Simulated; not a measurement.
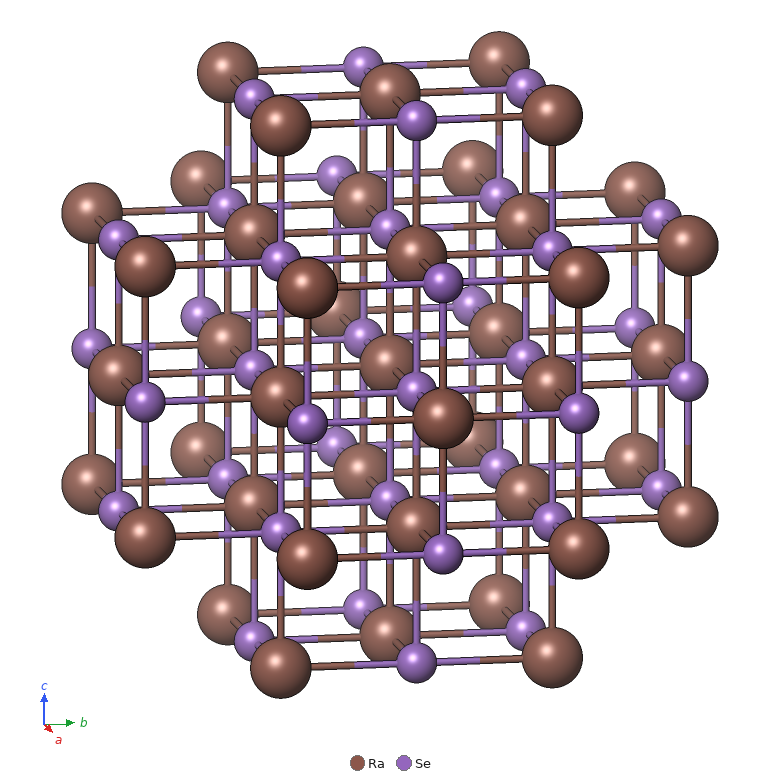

RaSe (space group Fm-3m, No. 225): the input geometry of an electronic-structure calculation (not necessarily at equilibrium); the starting structure was generated, so it need not be a known form of this composition.

Bonds are taken as Ra–Se below 4 Å; no other contact counts. The graph is simplified in the usual way: terminal and isolated atoms are pruned, two-connected atoms become edges.

What kind of net remains, and which atoms are its nodes?

Answer. A uninodal 6-connected, three-periodic net: Ra and Se are 6-connected nodes.

Does the net have a name?

Answer. It is the pcu net, known from NaCl, ReO3 and the B-X framework of perovskite.

Is the net interpenetrated?

Answer. It is a single net, without interpenetration.

Give the first ten terms of the coordination sequence (nodes one, two, three … edges away).

Answer. Ra and Se: 6, 18, 38, 66, 102, 146, 198, 258, 326, 402.

Give the point symbol of each node (shortest cycle at each angle).

Answer. Ra and Se: 4¹²·6³.

The simplified net, drawn on the atoms' positions. Nodes are coloured by element. Edges to nodes outside the piece are drawn as stubs.

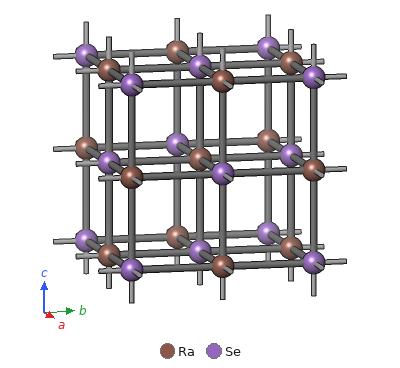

Run time: the PBE single point behind this (2 atoms in its input) took 14 s on 2 threads (processor not recorded). Launch command: `dft run input.yaml --threads 2 --pin off --max-ram 2662MiB --backend cpu --events-out ev --progress --plain --runs-dir out`. The program was a development build.
